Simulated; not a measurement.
## ZrNi: geometry relaxation (part 1 of 2)

- system: ZrNi (Cmcm, 4 atoms in the cell)
- method: DFT PBE, scalar-relativistic, plane waves, PAW, spin-polarised

It belongs to a series of runs on one base structure; here: volume × 1.020. Figures and captions count atoms from 1; the log counts them from 0 in places.

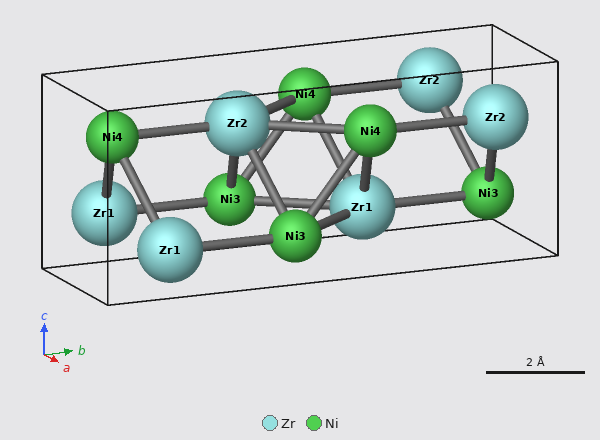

Fig. 1: The input geometry (ball-and-stick view of the cell 2 times as large as that of the calculation, set on its symmetry axes, seen slightly off an axis; atoms are numbered from 1 in the order of the input). An atom can appear more than once, as a periodic image.

Input:
```yaml
crystal:
  lattice:
    - [1.6574715357, -5.0414299817, 0.0]
    - [1.6574715357, 5.0414299817, 0.0]
    - [0.0, 0.0, 4.1013196007]
  atoms:
    - { symbol: Zr, position: [0.86127373, 0.13872627, 0.25] }
    - { symbol: Zr, position: [0.13872627, 0.86127373, 0.75] }
    - { symbol: Ni, position: [0.5832782707, 0.4167217293, 0.25], spin: 0.05 }
    - { symbol: Ni, position: [0.4167217293, 0.5832782707, 0.75], spin: 0.05 }
basis:
  ecutwfc: 420
  ecutrho_ratio: 4
kpoints:
  mp_grid: { grid: [10, 10, 10] }
hamiltonian:
  xc: pbe
scf:
  occupations: { method: gaussian, width: 0.05 }
output:
  forces: true
  stress: true
  eigenvalues: true
  populations: true
magnetization:
  spin_polarized: true
relax:
  f_tol: 0.01
  max_steps: 40
  cell: { stress_tol: 0.1, fix: [volume] }
```

Machine: 2 threads of Intel Xeon @ 2.50GHz (Skylake/Cascade Lake), 32 GiB of memory available, shared host.

Run as:
```bash
dft run input.yaml --threads 2 --pin off --max-ram 2662MiB --backend cpu --events-out ev --progress --plain --runs-dir out
```

The program's output:
```
Engine: dft, x86_64-unknown-linux-gnu
Pseudopotentials: kind: paw
Pseudopotential: Zr, paw, valence charge 12, recommended cutoff 420 eV (normal), Zr.paw
Pseudopotential: Ni, paw, valence charge 18, recommended cutoff 420 eV (normal), Ni.paw
Functional definition: PBE
  parameter kappa = 0.804
  parameter beta = 0.06672455060314922
  exchange = pbe_x(kappa = kappa, mu = beta*pi^2/3)
  correlation = pbe_c(beta = beta)
Crystal: 4 atoms, lattice volume = 68.541 Å³
Basis set: ecut = 420 eV, 1341 PW (Γ), exchange–correlation on 72×72×60 points (8 copies of the dense FFT grid, shifted against one another)
Bands: 37, of which v1, the nominal top of the filled ones, is band 30 counted from 1 (29 counted from 0)
Symmetry: 8 space group operations
Space group: Cmcm (ITA 63), of the structure as read, at distance tolerance 4.1e-5 Å
Magnetic group: BNS 63.457 (UNI 555), of the structure as read, at distance tolerance 4.1e-5 Å
k-points: 186 of 1000
Non-local potential: Zr, projectors of the file, l = 0: 3, l = 1: 2, l = 2: 2, l = 3: 2
Non-local potential: Ni, projectors of the file, l = 0: 3, l = 1: 2, l = 2: 3, l = 3: 1
PAW form: soft (Blöchl's): semilocal exchange-correlation on the pseudo side does not see the compensation charge
PAW one-centre angular grid: Zr, 590 points (default); XC on 64 Gauss nodes
PAW one-centre angular grid: Ni, 590 points (default); XC on 64 Gauss nodes
Initial density: superposition of atomic densities (chi_scale 0.1, normalization cell)
Starting moments: Σ|m| = 0.1 μB on 2 of 4 sites
Initial wavefunctions: pseudopotential atomic-orbital guess
Functional: x = pbe(κ = 0.804, μ = 0.2195149727645171), c = pbe(β = 0.06672455060314922)
iter 1 solved again at ethr=2.91e-3 eV; its pass at ethr=3.10e-3 eV (dr2=1.75e0 eV) is discarded
SCF iter   1: F=—  HF=-20047.140070 eV  |F-HF|=—  |Δ(HF+E_count)|=         —  Δρ=2.20e-2 (↑2.20e-2 ↓2.12e-2)  dr2=1.76e0  dr2_m=1.32e-3  M=0.032 μB ∫|m|=0.083 μB  β_m=0.30  ethr=2.91e-3  ⟨swp⟩=1.0  Hψ=60827  notcnv=0
Mixer restart at iter 1: flushing history
preconditioner: auto → Kerker (q_TF=auto, 2.668 Å⁻¹)  [metal: Δε(μ)=0.017 eV  Ē_g=11.477 eV  σ=0.050 eV  W_gap=0.18  n_scr=26 (ndim 8)  ℏωp=28.4 eV  f_vac=0.000  D(μ)=2.17/eV (n_scr^D=12)]
spin=Collinear: Kerker preconditioning applied to the charge; magnetization (m = ρ↑ − ρ↓) channel mixes plain (no charge-response kernel on spin).
SCF iter   2: F=—  HF=-20047.435185 eV  |F-HF|=—  |Δ(HF+E_count)|=   2.95e-1  Δρ=2.13e-2 (↑1.95e-2 ↓2.13e-2)  dr2=2.11e0  dr2_m=1.43e-3  M=0.020 μB ∫|m|=0.071 μB  β_m=0.62  ethr=2.91e-3  ⟨swp⟩=2.0  Hψ=16333  notcnv=0
SCF iter   3: F=—  HF=-20048.748294 eV  |F-HF|=—  |Δ(HF+E_count)|=    1.31e0  Δρ=1.33e-2 (↑1.19e-2 ↓1.33e-2)  dr2=1.03e0  dr2_m=1.06e-3  M=0.008 μB ∫|m|=0.055 μB  β_m=0.74  ethr=2.91e-3  ⟨swp⟩=2.8  Hψ=21654  notcnv=0  defer=4
SCF iter   4: F=—  HF=-20049.027626 eV  |F-HF|=—  |Δ(HF+E_count)|=   2.79e-1  Δρ=9.26e-3 (↑8.41e-3 ↓9.26e-3)  dr2=2.48e-1  dr2_m=1.19e-4  M=-0.002 μB ∫|m|=0.022 μB  β_m=0.73  ethr=1.71e-3  ⟨swp⟩=2.6  Hψ=23856  notcnv=0  defer=705
SCF iter   5: F=—  HF=-20048.979598 eV  |F-HF|=—  |Δ(HF+E_count)|=         —  Δρ=8.83e-3 (↑8.83e-3 ↓8.17e-3)  dr2=1.28e-1  dr2_m=7.09e-5  M=-0.002 μB ∫|m|=0.010 μB  β_m=0.73  ethr=4.14e-4  ⟨swp⟩=2.3  Hψ=20617  notcnv=0  defer=706
Mixer restart at iter 5: flushing history
SCF iter   6: F=—  HF=-20049.054523 eV  |F-HF|=—  |Δ(HF+E_count)|=   7.49e-2  Δρ=9.55e-3 (↑9.19e-3 ↓9.55e-3)  dr2=1.38e-1  dr2_m=2.08e-5  M=-0.001 μB ∫|m|=0.006 μB  β_m=0.48  ethr=2.13e-4  ⟨swp⟩=2.9  Hψ=30047  notcnv=0  defer=672
SCF iter   7: F=—  HF=-20049.007597 eV  |F-HF|=—  |Δ(HF+E_count)|=   4.69e-2  Δρ=2.53e-3 (↑2.53e-3 ↓2.21e-3)  dr2=1.32e-2  dr2_m=1.69e-5  M=-0.001 μB ∫|m|=0.006 μB  β_m=0.62  ethr=2.13e-4  ⟨swp⟩=2.3  Hψ=20620  notcnv=0  defer=671
SCF iter   8: F=—  HF=-20049.010598 eV  |F-HF|=—  |Δ(HF+E_count)|=   3.00e-3  Δρ=3.64e-4 (↑3.07e-4 ↓3.64e-4)  dr2=1.20e-4  dr2_m=2.17e-6  M=-0.000 μB ∫|m|=0.002 μB  β_m=0.81  ethr=2.20e-5  ⟨swp⟩=2.0  Hψ=22071  notcnv=0  defer=669
SCF iter   9: F=—  HF=-20049.010777 eV  |F-HF|=—  |Δ(HF+E_count)|=   1.80e-4  Δρ=1.22e-4 (↑9.02e-5 ↓1.22e-4)  dr2=1.55e-5  dr2_m=5.35e-7  M=-0.000 μB ∫|m|=0.001 μB  β_m=0.90  ethr=2.01e-7  ⟨swp⟩=2.0  Hψ=24596  notcnv=0  defer=663
SCF iter  10: F=—  HF=-20049.010779 eV  |F-HF|=—  |Δ(HF+E_count)|=   1.17e-6  Δρ=3.66e-5 (↑3.66e-5 ↓1.93e-5)  dr2=2.23e-6  dr2_m=6.72e-8  M=-0.000 μB ∫|m|=0.000 μB  β_m=0.95  ethr=2.58e-8  ⟨swp⟩=2.0  Hψ=18615  notcnv=0  defer=663
SCF iter  11: F=—  HF=-20049.010779 eV  |F-HF|=—  |Δ(HF+E_count)|=   7.79e-8  Δρ=1.21e-5 (↑9.87e-6 ↓1.21e-5)  dr2=2.84e-7  dr2_m=8.46e-10  M=-0.000 μB ∫|m|=0.000 μB  β_m=0.98  ethr=3.71e-9  ⟨swp⟩=2.0  Hψ=18960  notcnv=0  defer=663
SCF iter  12: F=—  HF=-20049.010779 eV  |F-HF|=—  |Δ(HF+E_count)|=   3.06e-8  Δρ=5.79e-6 (↑5.14e-6 ↓5.79e-6)  dr2=6.80e-8  dr2_m=7.04e-11  M=-0.000 μB ∫|m|=0.000 μB  β_m=0.98  ethr=4.73e-10  ⟨swp⟩=2.0  Hψ=16064  notcnv=0  defer=663
SCF iter  13: F=—  HF=-20049.010779 eV  |F-HF|=—  |Δ(HF+E_count)|=   1.28e-9  Δρ=1.18e-6 (↑1.14e-6 ↓1.18e-6)  dr2=3.14e-9  dr2_m=4.24e-13  M=-0.000 μB ∫|m|=0.000 μB  β_m=0.99  ethr=1.13e-10  ⟨swp⟩=2.0  Hψ=16807  notcnv=0  defer=663
SCF iter  14: F=-20049.010779 eV  HF=-20049.010779 eV  |F-HF|=4.73e-11  |Δ(HF+E_count)|=  7.28e-12  Δρ=1.43e-7 (↑1.43e-7 ↓1.40e-7)  dr2=4.75e-11  dr2_m=4.30e-15  M=-0.000 μB ∫|m|=0.000 μB  ethr=5.23e-12  ⟨swp⟩=7.0  Hψ=45243  notcnv=0
WARN: the starting moments were not kept: the SCF closed with an absolute magnetisation of 1.4e-7 μB, where they sum to 0.1 μB in size (2 sites). That is at most 0.1 of that sum. Measured as dr2_m measures the in/out step, that magnetisation stands 1.5e-15 eV from none, at or under the dr2_threshold of 1.0e-7 eV: it is no larger than a step whose dr2_m would equal this threshold. The system may hold no moment; this SCF shows only that its start led to no more than that. To try another start: raise the starting moments (crystal.atoms[].spin, magnetization.per_species, magnetization.initial_magnetization, or on a non-collinear deck that types none of these the spinor_matrix: blocks that start its atoms; where the total moment is fixed, keep their sum and leave initial_magnetization as it is; typed ones take the place of any that the run laid by itself, positive ones on a crystal's lanthanoids without a Hubbard term where scf.initial_density.shell_occupations: [] is typed) or, if the notice of its spin-set hold's release reads "site moments contracting" or "site moments show no strong build", lengthen the hold (scf.mixing.spin_hold: { on: { confirm: 4 } }). Each may lead to a state that holds a moment. A second SCF, from the converged charge density, with the starting moments and any scf.initial_density.shell_occupations laid on it anew, would have followed, and was not run: the deck does not ask for one (magnetization.retry_lost_moments is false, the default). To let it run, set magnetization.retry_lost_moments: true and run the deck again, where that key's refused combinations let it; where memory then withholds it, that run's warning says so.
SCF 1 converged in 14 iterations: F = -20049.010779 eV  dr2 = 4.75e-11
  greatest PAW one-centre occupation: 1.000 electrons in one spin orbital (limit 2), on the Ni atom at site 3 (counted from 0), in its partial waves of l = 1
relax step   1: F+E_penalty+E_count = -20049.01077861 eV  Δ(F+E_penalty+E_count) = +0.000e0 eV  max|allowed force component| = 4.914e-2 eV/Å  Δτ_max = 0.0000 Å  P = -2.718 GPa  Ω = 68.541 Å³  fix = [volume]  reactions: volume -2.718 GPa  (14 SCF iters, dr2 threshold 1.00e-7 eV, accepted)
Initial density: handed on by an earlier stage of this run
Starting moments: Σ|m| = 0.1 μB on 2 of 4 sites; this step starts from the density that it was given
Initial wavefunctions: those handed on with the density
iter 1 solved again at ethr=2.71e-6 eV; its pass at ethr=3.10e-3 eV (dr2=1.62e-3 eV) is discarded
SCF iter   1: F=—  HF=-20049.010494 eV  |F-HF|=—  |Δ(HF+E_count)|=         —  Δρ=5.65e-4 (↑5.62e-4 ↓5.65e-4)  dr2=1.67e-3  dr2_m=1.84e-7  M=-0.000 μB ∫|m|=0.000 μB  β_m=0.65  ethr=2.71e-6  ⟨swp⟩=2.0  Hψ=59679  notcnv=0
preconditioner: auto → Kerker (q_TF=auto, 2.272 Å⁻¹)  [metal: Δε(μ)=0.021 eV  Ē_g=11.590 eV  σ=0.050 eV  W_gap=0.23  n_scr=12 (ndim 8)  ℏωp=28.4 eV  f_vac=0.000  D(μ)=1.66/eV (n_scr^D=12)]
spin=Collinear: Kerker preconditioning applied to the charge; magnetization (m = ρ↑ − ρ↓) channel mixes plain (no charge-response kernel on spin).
SCF iter   2: F=—  HF=-20049.010184 eV  |F-HF|=—  |Δ(HF+E_count)|=   3.10e-4  Δρ=2.87e-4 (↑2.86e-4 ↓2.87e-4)  dr2=4.17e-4  dr2_m=2.34e-8  M=-0.000 μB ∫|m|=0.000 μB  β_m=0.64  ethr=2.71e-6  ⟨swp⟩=2.0  Hψ=17218  notcnv=0
SCF iter   3: F=—  HF=-20049.010202 eV  |F-HF|=—  |Δ(HF+E_count)|=   1.72e-5  Δρ=3.49e-4 (↑3.49e-4 ↓3.49e-4)  dr2=1.73e-4  dr2_m=1.42e-10  M=-0.000 μB ∫|m|=0.000 μB  β_m=0.50  ethr=6.95e-7  ⟨swp⟩=2.0  Hψ=24172  notcnv=0
SCF iter   4: F=—  HF=-20049.010125 eV  |F-HF|=—  |Δ(HF+E_count)|=   7.67e-5  Δρ=5.87e-5 (↑5.87e-5 ↓5.87e-5)  dr2=1.17e-5  dr2_m=5.33e-10  M=-0.000 μB ∫|m|=0.000 μB  β_m=0.71  ethr=2.89e-7  ⟨swp⟩=2.0  Hψ=22166  notcnv=0
SCF iter   5: F=—  HF=-20049.010126 eV  |F-HF|=—  |Δ(HF+E_count)|=   1.55e-6  Δρ=1.49e-5 (↑1.49e-5 ↓1.48e-5)  dr2=7.09e-7  dr2_m=9.27e-12  M=-0.000 μB ∫|m|=0.000 μB  β_m=0.73  ethr=1.94e-8  ⟨swp⟩=2.0  Hψ=18964  notcnv=0
SCF iter   6: F=—  HF=-20049.010126 eV  |F-HF|=—  |Δ(HF+E_count)|=   1.20e-7  Δρ=8.28e-6 (↑8.26e-6 ↓8.28e-6)  dr2=8.34e-8  dr2_m=2.19e-13  M=-0.000 μB ∫|m|=0.000 μB  β_m=0.86  ethr=1.18e-9  ⟨swp⟩=2.0  Hψ=20709  notcnv=0
SCF iter   7: F=—  HF=-20049.010126 eV  |F-HF|=—  |Δ(HF+E_count)|=   4.41e-8  Δρ=4.17e-6 (↑4.17e-6 ↓4.17e-6)  dr2=2.73e-8  dr2_m=3.78e-14  M=-0.000 μB ∫|m|=0.000 μB  β_m=0.89  ethr=1.39e-10  ⟨swp⟩=2.0  Hψ=18695  notcnv=0
SCF iter   8: F=-20049.010126 eV  HF=-20049.010126 eV  |F-HF|=1.04e-7  |Δ(HF+E_count)|=   2.24e-8  Δρ=6.69e-6 (↑6.68e-6 ↓6.69e-6)  dr2=1.12e-7  dr2_m=6.73e-16  M=-0.000 μB ∫|m|=0.000 μB  ethr=4.55e-11  ⟨swp⟩=2.0  Hψ=39152  notcnv=0
the search or the solves at the SCF's close seem to have found levels that the self-consistency loop had missed (the run counts 2). By its estimate they hold under 1e-12 electrons; where the run keeps them, the occupations were computed again with them
the starting moments were not kept: the SCF closed with an absolute magnetisation of 3.2e-8 μB, where they sum to 0.1 μB in size (2 sites). That is at most 0.1 of that sum. Measured as dr2_m measures the in/out step, that magnetisation stands 2.4e-16 eV from none, at or under the dr2_threshold of 1.5e-7 eV: it is no larger than a step whose dr2_m would equal this threshold.
SCF 2 converged in 8 iterations: F = -20049.010126 eV  dr2 = 1.12e-7
relax step   2: F+E_penalty+E_count = -20049.01012633 eV  Δ(F+E_penalty+E_count) = +6.523e-4 eV  max|allowed force component| = 9.425e-2 eV/Å  Δτ_max = 0.0125 Å  P = -2.557 GPa  Ω = 68.541 Å³  energy of the carried Pulay correction = +4.752e-18 eV  fix = [volume]  (8 SCF iters, dr2 threshold 1.51e-7 eV, rejected (line search))
iter 1 solved again at ethr=9.00e-7 eV; its pass at ethr=3.10e-3 eV (dr2=5.40e-4 eV) is discarded
SCF iter   1: F=—  HF=-20049.011175 eV  |F-HF|=—  |Δ(HF+E_count)|=         —  Δρ=3.54e-4 (↑3.52e-4 ↓3.54e-4)  dr2=5.59e-4  dr2_m=3.41e-7  M=0.000 μB ∫|m|=0.000 μB  β_m=0.65  ethr=9.00e-7  ⟨swp⟩=2.0  Hψ=58776  notcnv=0
preconditioner: auto → Kerker (q_TF=auto, 2.271 Å⁻¹)  [metal: Δε(μ)=0.024 eV  Ē_g=11.587 eV  σ=0.050 eV  W_gap=0.27  n_scr=12 (ndim 8)  ℏωp=28.4 eV  f_vac=0.000  D(μ)=1.84/eV (n_scr^D=12)]
spin=Collinear: Kerker preconditioning applied to the charge; magnetization (m = ρ↑ − ρ↓) channel mixes plain (no charge-response kernel on spin).
SCF iter   2: F=—  HF=-20049.011074 eV  |F-HF|=—  |Δ(HF+E_count)|=   1.01e-4  Δρ=1.85e-4 (↑1.85e-4 ↓1.85e-4)  dr2=1.51e-4  dr2_m=4.16e-8  M=0.000 μB ∫|m|=0.000 μB  β_m=0.64  ethr=9.00e-7  ⟨swp⟩=2.1  Hψ=17072  notcnv=0
SCF iter   3: F=—  HF=-20049.011088 eV  |F-HF|=—  |Δ(HF+E_count)|=   1.38e-5  Δρ=2.30e-4 (↑2.30e-4 ↓2.30e-4)  dr2=7.55e-5  dr2_m=2.81e-10  M=0.000 μB ∫|m|=0.000 μB  β_m=0.49  ethr=2.52e-7  ⟨swp⟩=2.0  Hψ=24174  notcnv=0
SCF iter   4: F=—  HF=-20049.011057 eV  |F-HF|=—  |Δ(HF+E_count)|=   3.13e-5  Δρ=2.60e-5 (↑2.60e-5 ↓2.58e-5)  dr2=2.39e-6  dr2_m=1.17e-9  M=0.000 μB ∫|m|=0.000 μB  β_m=0.66  ethr=1.26e-7  ⟨swp⟩=2.0  Hψ=19490  notcnv=0
SCF iter   5: F=—  HF=-20049.011057 eV  |F-HF|=—  |Δ(HF+E_count)|=   7.42e-8  Δρ=1.27e-5 (↑1.27e-5 ↓1.27e-5)  dr2=4.50e-7  dr2_m=4.71e-11  M=0.000 μB ∫|m|=0.000 μB  β_m=0.78  ethr=3.98e-9  ⟨swp⟩=2.0  Hψ=19174  notcnv=0
SCF iter   6: F=—  HF=-20049.011057 eV  |F-HF|=—  |Δ(HF+E_count)|=   1.75e-8  Δρ=4.95e-6 (↑4.95e-6 ↓4.95e-6)  dr2=3.27e-8  dr2_m=3.92e-12  M=-0.000 μB ∫|m|=0.000 μB  β_m=0.89  ethr=7.50e-10  ⟨swp⟩=2.0  Hψ=18992  notcnv=0
SCF iter   7: F=—  HF=-20049.011057 eV  |F-HF|=—  |Δ(HF+E_count)|=   2.10e-9  Δρ=1.88e-6 (↑1.88e-6 ↓1.88e-6)  dr2=5.60e-9  dr2_m=1.84e-13  M=0.000 μB ∫|m|=0.000 μB  β_m=0.90  ethr=5.46e-11  ⟨swp⟩=2.0  Hψ=18415  notcnv=0
SCF iter   8: F=—  HF=-20049.011057 eV  |F-HF|=—  |Δ(HF+E_count)|=  1.13e-10  Δρ=3.98e-7 (↑3.98e-7 ↓3.98e-7)  dr2=3.09e-10  dr2_m=2.03e-15  M=0.000 μB ∫|m|=0.000 μB  β_m=0.95  ethr=9.33e-12  ⟨swp⟩=2.0  Hψ=19861  notcnv=0
SCF iter   9: F=—  HF=-20049.011057 eV  |F-HF|=—  |Δ(HF+E_count)|=  1.20e-10  Δρ=1.37e-7 (↑1.37e-7 ↓1.37e-7)  dr2=4.40e-11  dr2_m=1.72e-17  M=0.000 μB ∫|m|=0.000 μB  β_m=0.98  ethr=1.00e-12  ⟨swp⟩=2.0  Hψ=20193  notcnv=0
SCF iter  10: F=-20049.011057 eV  HF=-20049.011057 eV  |F-HF|=1.24e-10  |Δ(HF+E_count)|=  4.37e-11  Δρ=2.28e-7 (↑2.28e-7 ↓2.28e-7)  dr2=1.28e-10  dr2_m=1.16e-18  M=0.000 μB ∫|m|=0.000 μB  ethr=1.00e-12  ⟨swp⟩=2.2  Hψ=40276  notcnv=0
the starting moments were not kept: the SCF closed with an absolute magnetisation of 1.3e-9 μB, where they sum to 0.1 μB in size (2 sites). That is at most 0.1 of that sum. Measured as dr2_m measures the in/out step, that magnetisation stands 3.2e-19 eV from none, at or under the dr2_threshold of 1.6e-10 eV: it is no larger than a step whose dr2_m would equal this threshold.
SCF 3 converged in 10 iterations: F = -20049.011057 eV  dr2 = 1.28e-10
relax step   3: F+E_penalty+E_count = -20049.01105656 eV  Δ(F+E_penalty+E_count) = -2.780e-4 eV  max|allowed force component| = 1.085e-2 eV/Å  Δτ_max = 0.0042 Å  P = -2.659 GPa  Ω = 68.541 Å³  energy of the carried Pulay correction = +1.326e-15 eV  fix = [volume]  reactions: volume -2.659 GPa  (10 SCF iters, accepted)
iter 1 solved again at ethr=3.11e-8 eV; its pass at ethr=3.10e-3 eV (dr2=1.87e-5 eV) is discarded
```

The PBE fixed-volume relaxation behind this (4 atoms in its input) took 3.1 min of wall time on 2 threads of Intel Xeon Platinum 8175M (Skylake/Cascade Lake). The machine was shared, and the program was a development build.
